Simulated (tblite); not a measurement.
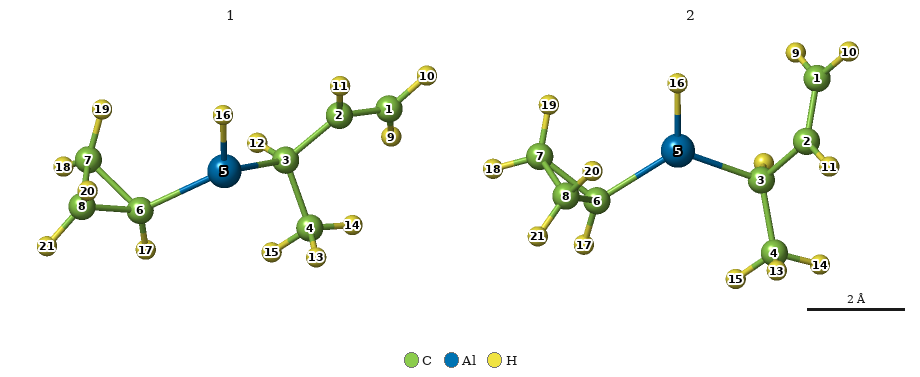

Two geometries of C7H13Al, drawn at one scale. One is the start of a relaxation, the other its converged end. The picture is a ball-and-stick view, seen at a tilt.

All numbers below come from GFN2-xTB geometry optimisation, gas phase in tblite. 

### Which of the two is the end point?

Structure 2 is the relaxed one. The energy falls by 0.974 eV in 164 geometry steps. H9 moves most after the best rigid fit: 2.25 Å. By element the largest moves are H 2.25 Å, C 1.19 Å, Al 1.17 Å. Some distances before and after: Al5–H16 1.593 → 1.548 Å, C3–Al5 1.993 → 2.035 Å, C4–H13 1.122 → 1.090 Å, Al5–C6 2.009 → 1.980 Å. Bond angles that change, for instance: C2–C3–Al5 113.4° → 97.4°, C3–Al5–C6 112.4° → 126.8°, Al5–C6–H17 113.4° → 127.2°. Among other motions, torsion angles change about C2–C3 by about 105°, C3–C4 by about 25°.

Run time: the GFN2-xTB geometry optimisation behind this (21 atoms in its input) took 1.2 s (wall time) on one thread of Arm Neoverse V2, with a peak memory of 0.18 GiB. The host was shared, so the time is rough.
